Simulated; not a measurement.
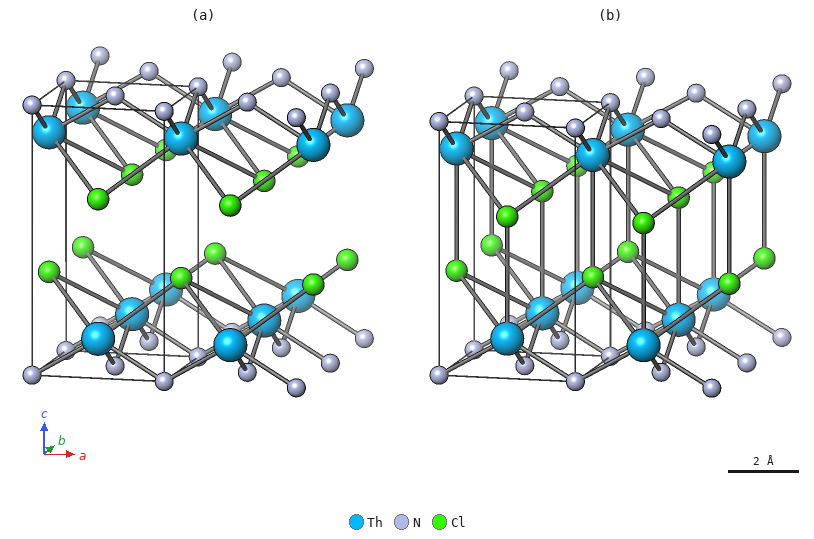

The structure of a crystal of ThNCl (built on the PbFCl type) (coarse preliminary run) before (left) and after (right) a relaxation, at one scale.

The picture is a ball-and-stick view of the cell of the calculation, repeated 2 × 2 × 1 with one cell outlined, seen slightly off an axis.

Case: volume 20.347 Å^3/atom.

The calculation used an electronic-structure code, DFT PBEsol, scalar-relativistic, plane waves, PAW. Settings: plane-wave cutoff 420 eV; k-point mesh 4 × 4 × 4; occupations gaussian; smearing width 0.05 eV; no spin polarisation; cell relaxed at fixed volume; force threshold 0.04 eV/Å; at most 40 steps.

Q: Summarise the run.

A: The energy falls by 26.1 meV per atom in 4 accepted moves (6 points after the start). The largest force component goes from 1.2 to 0.019 eV/Å. Pressure: 4.07 GPa at the start and −3.87 GPa at the end. The line search rejected the trial step at point 1 of the run. The SCF was repeated once at an unchanged geometry on a basis and grid sized afresh for the cell, which shifted the energy by 0.7 meV per atom at most. The largest moves relative to the cell, 0.19 Å, are those of Cl atoms. Largest moves by element: Cl 0.19 Å, Th 0.08 Å. N stays in place. The drawn cell changes at constant volume: a = b 3.928 → 4.053 Å (+3.2 %), c 7.914 → 7.432 Å (−6.1 %). Some distances before and after: Cl–Th 4.090 → 3.578 Å, Cl–Th 3.160 → 3.246 Å, N–Th 2.280 → 2.337 Å, Cl–Th 3.824 → 3.854 Å. The space group stays P4/nmm (No. 129). The run took about 60 core-seconds on a shared host.
